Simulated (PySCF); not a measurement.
SiCl (charge −1, triplet)

```xyz
2

Si    0.0000    0.0000   -1.2489
Cl    0.0000    0.0000    0.9991
```

Computed with PySCF 2.14.0, PBE0/def2-TZVPPD, non-relativistic Hamiltonian with scalar-relativistic core potentials where named, at a bond length of 2.248 Å.

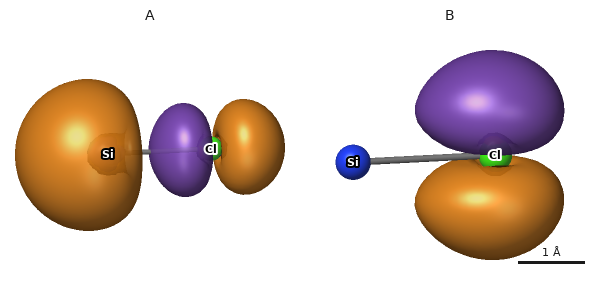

Figure 1. Two frontier β-spin orbitals, each drawn at the value that holds 80 % of its norm (orange and purple are the two phases), in no order; of a degenerate pair one member is drawn.

Name the orbitals and rank them from lowest to highest energy.

Answer. Orbital B: π, occupied in this spin, −3.67 eV; mainly on Cl (95 %).
Orbital A: σ, occupied in this spin, −2.48 eV; mainly on Si (70 %).

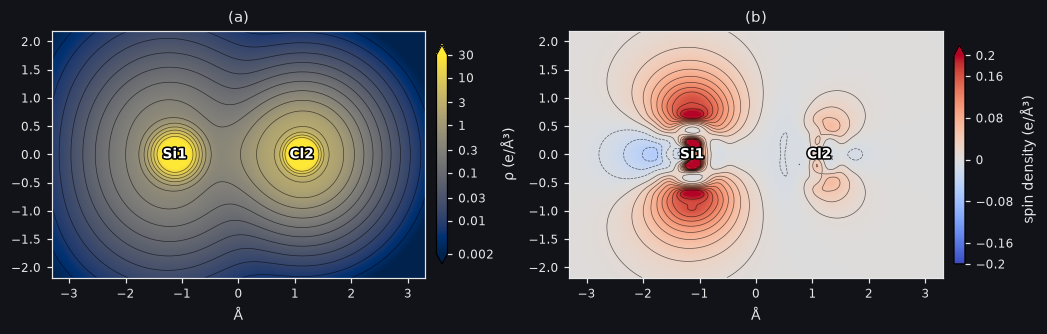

Figure 2. (a) electron density; (b) spin density (α minus β) on a plane that holds the molecular axis.

Read the bonding off the picture.

Answer. The section cuts through Si and Cl sites. Si–Cl (2.25 Å): ρ is about 0.6 e/Å³ halfway, with its minimum of 0.46 e/Å³ about 0.8 Å from Si. The unpaired spin (2 electrons) lies mostly on Si1 (about 1.9) and Cl2 (about 0.1), in electrons by Hirshfeld's partition.
